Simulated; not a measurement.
Two G0W0 runs on AlN (honeycomb monolayer).

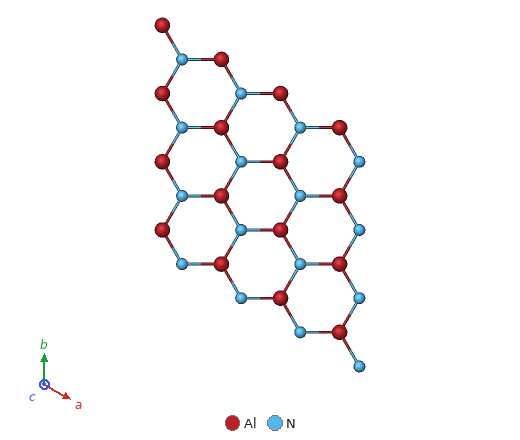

The structure (aluminium red, nitrogen blue). 4×4×1 cells are drawn.

The cell holds 2 atoms: 1 Al and 1 N. Its edges and angles: a = 3.126 Å, b = 3.126 Å, c = 23.200 Å, α = 90.0°, β = 90.0°, γ = 120.0°. Vacuum lies along c.

```xyz
2
Lattice="3.1265 0.0000 0.0000 -1.5632 2.7076 0.0000 0.0000 0.0000 23.2000" Properties=species:S:1:pos:R:3
Al    0.0000    1.8051   11.6000
N     1.5632    0.9025   11.6000
```

The structure was relaxed with PBE. The runs that relaxed it are not among those shown.

The first (start PBE, 6×6×1 mesh, 62 empty bands, screening to 27 eV, PAW set soft_1 files; 4 threads of Arm Neoverse V1, shared host) gave, on its mesh: starting gap 2.90 eV, G0W0 gap 4.96 eV, mean of 1 + 4πα/V (set by the cell height) 1.35, 5.3 s.

The second gave: starting gap 2.90 eV, G0W0 gap 5.45 eV, mean of 1 + 4πα/V (set by the cell height) 1.34, 5.8 min.

**Question.** What was changed in the input? Choose among start, files, mesh, bands and cutoff, frequency model or another key.

Changed: empty bands from 62 to 699 and screening cutoff (eV) from 27.0 to 135.0. The starting gap stayed, which rules out the functional and points to the GW step. Other changes could give like numbers; this is the one that was made.

Limits: not at the basis limit; coarse mesh for a sheet.

[Paths, hosts, dates, memory and timing lines, banners, echoed tables and standing remarks are left out of the program output.]

[Logs are printed without paths, hosts, clocks, repeated set-up lines and the standing remarks that a program may print on its own settings, such as how far it seeks lower states.]

[Runs of the session that timed out or met a known fault of the program may be left out.]

[Cells called generated may have been cut or substituted from an entry of the Crystallography Open Database or the Materials Project.]

[Hosts, paths, dates, database ids (printed as entryN), source tags and the programs' standing remarks are cut or masked in the printed files.]
